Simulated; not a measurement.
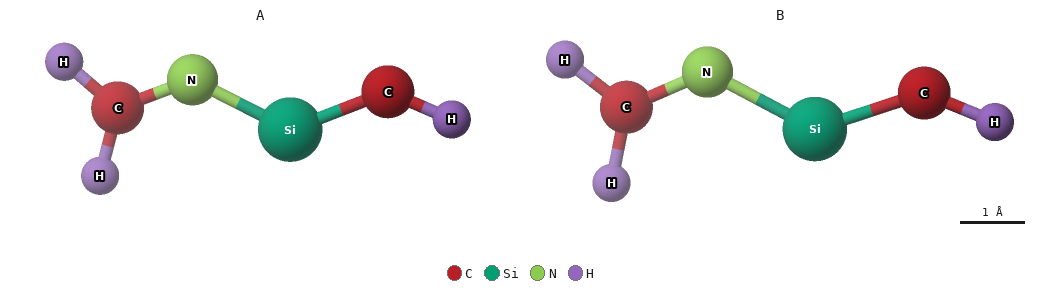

Two geometries of C₂H₃NSi, drawn at one scale. One is the start of a relaxation, the other its converged end. A ball-and-stick model, seen at a tilt.

Level of theory: RKS PBE-D4/def2-SVP. Set-up: force threshold 0.03 eV/Å; at most 250 steps.

**Which geometry has the lower energy?**

Structure A is the relaxed one. The largest move after the best rigid fit is that of an H atom, 0.37 Å. By element the largest moves are H 0.37 Å, C 0.26 Å, N 0.15 Å, Si 0.07 Å. Among the contacts that change: N–Si 1.924 → 1.736 Å, C–Si 1.841 → 1.675 Å, C–N 1.413 → 1.278 Å, C–H 1.228 → 1.116 Å. Among the angles between lasting bonds that change: Si–C–H 139.6° → 135.6°, Si–N–C 128.8° → 132.6°. The energy falls by 164.9 kJ/mol in 7 geometry steps. The largest force component goes from 2.8 to 0.018 eV/Å. Cost: 15 s on 2 threads of Intel Xeon Platinum 8175M @ 2.50GHz, on a shared host.
